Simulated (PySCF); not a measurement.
C4H8FNSi2 (SMILES C#C/C=C/N([SiH3])[SiH2]F)

```xyz
16

C     3.9930   -0.0739    0.1297
C     2.8228    0.1981    0.0901
C     1.4613    0.5469    0.0450
C     0.4940   -0.3766    0.0209
N    -0.8680   -0.1428   -0.0213
Si   -1.4658    1.5145   -0.0419
Si   -1.8599   -1.5678   -0.0726
F    -3.3894   -1.0897   -0.0440
H     5.0125   -0.3169    0.1643
H     1.2396    1.6048    0.0313
H     0.7732   -1.4234    0.0356
H    -0.9976    2.1646    1.1853
H    -0.9293    2.1645   -1.2414
H    -2.9162    1.4384   -0.0888
H    -1.6818   -2.3620    1.1330
H    -1.6959   -2.2698   -1.3366
```

Geometry: GFN2-xTB.

All numbers below come from CAM-B3LYP/def2-SVPD, SCF density, gas phase in PySCF 2.14.0.

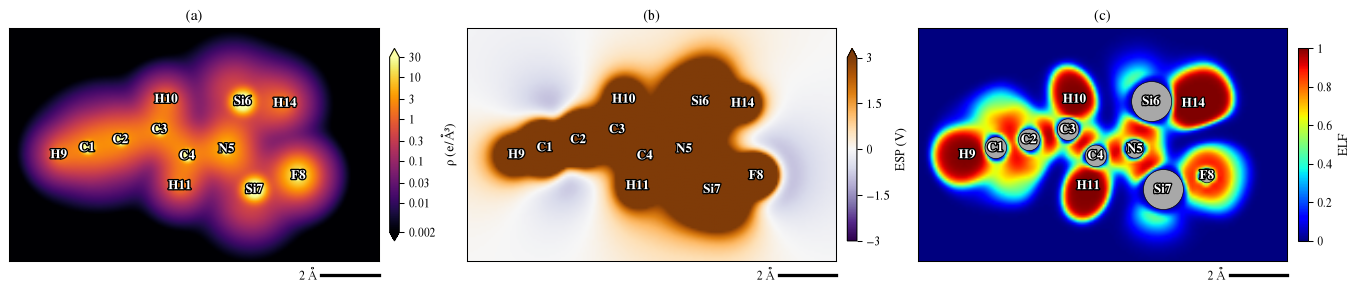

Figure 1. (a) electron density; (b) electrostatic potential; (c) ELF on the plane of atoms C2, C3 and C4. Grey discs cover the atomic cores in the ELF map.

**What do the fields say about this system?**

Atoms in the plane: C, N, Si, F and H. C–C (1.20 Å): ρ is about 2.7 e/Å³ halfway; the ELF peaks at about 0.80 between the atoms (a multiple bond). C–N (1.38 Å): ρ at the midpoint is about 2.2 e/Å³; the ELF peaks at about 0.90 between the atoms; localised, covalent bonding. Si–F (1.60 Å): the density is about 1.1 e/Å³ at the midpoint; the ELF peaks at about 0.85 in the valence shell of F, 0.6 Å from its nucleus, and is about 0.45 at the midpoint. Si–N (1.74 Å): ρ is about 1.1 e/Å³ halfway; the ELF peaks at about 0.90 between the atoms; a shared but strongly polarised pair. C–H (1.05 Å): the density is about 2.1 e/Å³ at the midpoint; the ELF climbs to about 1 towards the hydrogen, as it does in any bond to H (an ordinary covalent bond to hydrogen). The ELF also peaks beside F8, away from the bonds: lone-pair regions. In this plane, outside the dense part of the molecule, the potential is most negative (−0.9 V) near C1.

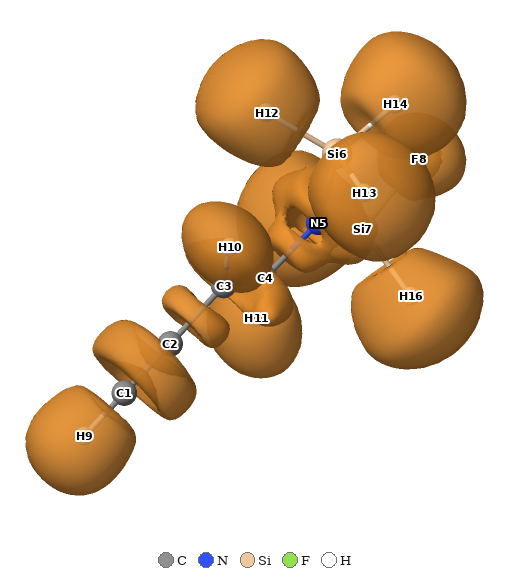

Figure 2. Isosurface of the ELF at 0.75 (orange), seen at an oblique angle. Core shells and regions of very low density are left out.

**Identify the bonds, lone pairs and shells in this picture.**

The ELF exceeds this value in three regions between bonded C–C atoms (shared pairs), eight regions around hydrogen nuclei, one region on N in which the atom's valence shell and bonds are merged and one region wrapped around F (its lone pairs, merged into a ring or cap).

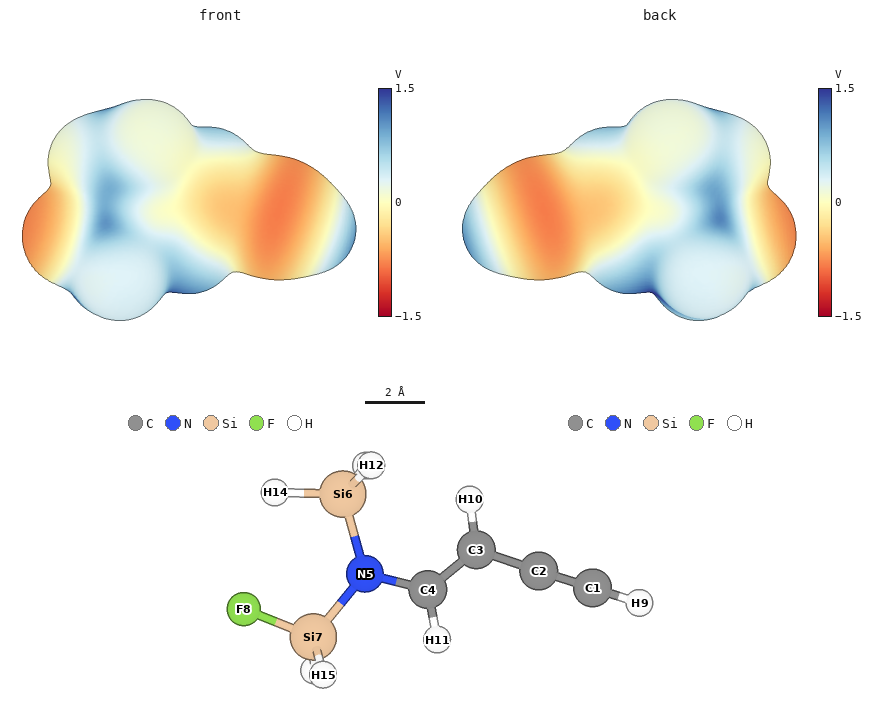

Figure 3. The electrostatic potential painted on the density surface at 0.001 e/bohr³, seen from the front and from behind; the colour scale runs from red (negative) to blue (positive). The bare structure is drawn below in the same view.

**Describe the electrostatic potential map.**

The most negative region (about −0.8 V) lies over C1 and C2, the most positive (about +1.3 V) over Si7 and H11.

The TDDFT CAM-B3LYP/def2-SVPD run behind this (16 atoms in its input) took 3.1 min of wall time on one thread of AMD EPYC, with a peak memory of 1 GiB. The host was shared with other jobs, which can slow a run.
